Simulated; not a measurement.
# Single-point calculation of CH2Cl2GeO

CH2Cl2GeO, set up with RKS wB97X-D-d3bj/def2-TZVP.

The geometry comes from this level: PBE0-D4/def2-TZVP.

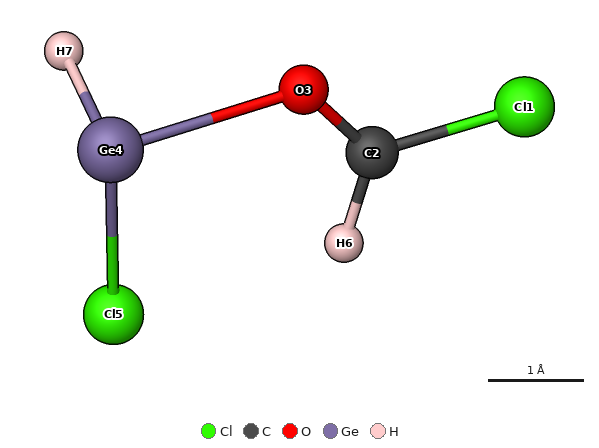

**Figure 1.** The input geometry (ball-and-stick view, seen at a tilt; atoms are numbered from 1 in the order of the input). Sticks mark near contacts.

Input file:
```yaml
crystal:
  periodic: [false, false, false]
  atoms:
    - {symbol: Cl, position_ang: [-1.784923, -2.254938, 0.030778]}
    - {symbol: C, position_ang: [-0.754754, -0.899502, -0.153618]}
    - {symbol: O, position_ang: [-0.690358, -0.034876, 0.675069]}
    - {symbol: Ge, position_ang: [0.480764, 1.850678, 0.437279]}
    - {symbol: Cl, position_ang: [1.490159, 1.031791, -1.397277]}
    - {symbol: H, position_ang: [-0.172782, -0.898484, -1.081172]}
    - {symbol: H, position_ang: [1.492994, 1.137332, 1.443242]}
basis:
  gaussian: {orbitals: def2-TZVP, final_grid: {core_spheres: 8, valence_spheres: 7, degree: 23}}
hamiltonian: {xc: {name: wB97X-D}, dispersion: d3bj}
```

Machine: 4 threads of Intel Xeon @ 2.80GHz, 23 GiB of memory available, shared host.

Command:
```bash
dft run in.yaml --threads 4 --pin off --events-out ev --progress --plain --max-ram 10444MiB
```

What the program printed:
```
Error: YAML parse error: error: line 13 column 19: hamiltonian.xc: no functional is named "wB97X-D"; the names, which are not case-sensitive, are SVWN5, SPW92, PBE, PBE0, PBEsol, revPBE, revPBE0, RPBE, rPW86-PBE, HSE06, wPBEh, LC-wPBE, HISS, HF, BLYP, B3LYP, B3LYP5, BHLYP, CAM-B3LYP, r2SCAN, r2SCANh, r2SCAN0, r2SCAN50, B97, wB97, wB97X, wB97X-V, B97M-V, wB97M-V, B2PLYP, B2GP-PLYP, PBE0-DH, PBE-QIDH
  --> <input>:13:19
   |
11 | basis:
12 |   gaussian: {orbitals: def2-TZVP, final_grid: {core_spheres: 8, valence_spheres: 7,…
13 | hamiltonian: {xc: {name: wB97X-D}, dispersion: d3bj}
   |                   ^ hamiltonian.xc: no functional is named "wB97X-D"; the names, which are not case-sensitive, are SVWN5, SPW92, PBE, PBE0, PBEsol, revPBE, revPBE0, RPBE, rPW86-PBE, HSE06, wPBEh, LC-wPBE, HISS, HF, BLYP, B3LYP, B3LYP5, BHLYP, CAM-B3LYP, r2SCAN, r2SCANh, r2SCAN0, r2SCAN50, B97, wB97, wB97X, wB97X-V, B97M-V, wB97M-V, B2PLYP, B2GP-PLYP, PBE0-DH, PBE-QIDH
```

Outcome:

| quantity | value |
| --- | --- |
| outcome | refused by the program |

What went wrong:

A setting was made wrong on purpose: method. The program refused the input: “YAML parse error: error: line 13 column 19: hamiltonian.xc: no functional is named "wB97X-D" …”

The run behind this (7 atoms in its input) lasted 0.05 s of wall time on 4 threads of Intel Xeon at 2.8 GHz. The machine was shared with other jobs. The program was a development build.
